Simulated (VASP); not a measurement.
# Electron bands of 1T-PdTe₂ bilayer, by element

1T-PdTe₂ bilayer; a = 3.958 Å in the plane. Calculated in VASP with the PBE functional (a plane-wave cutoff of 350 eV and 9 × 9 × 1 k-points). The size of the dots shows how much of each state lies on each element, as shares of the weight projected on atoms.

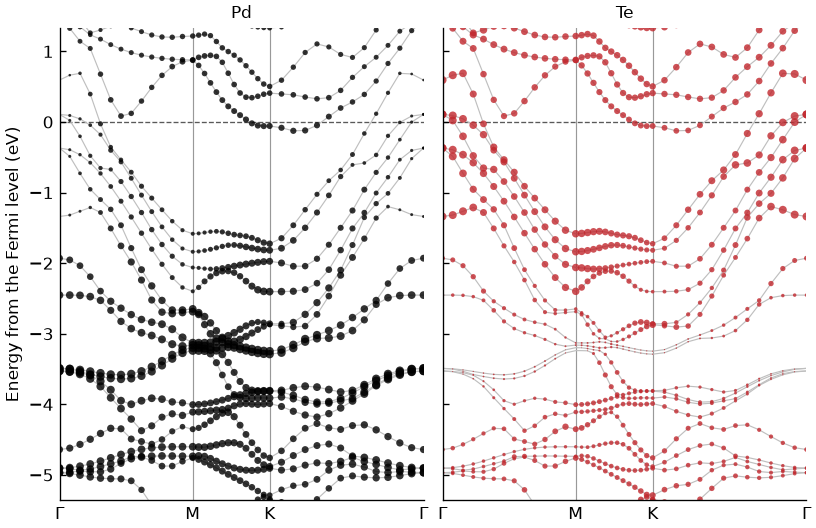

Within 0.3 eV of the Fermi level the states on these lines have 66 % of their weight on Te and 34 % on Pd. Spin–orbit coupling is left out.

Measured cost: 26 s on 4 MPI ranks of Intel Xeon 6975P-C (Granite Rapids), shared host (VASP, SCF and bands, PBE+D3(BJ), Te2Pd, 6 atoms, k-mesh 9×9×1, cutoff 350 eV).
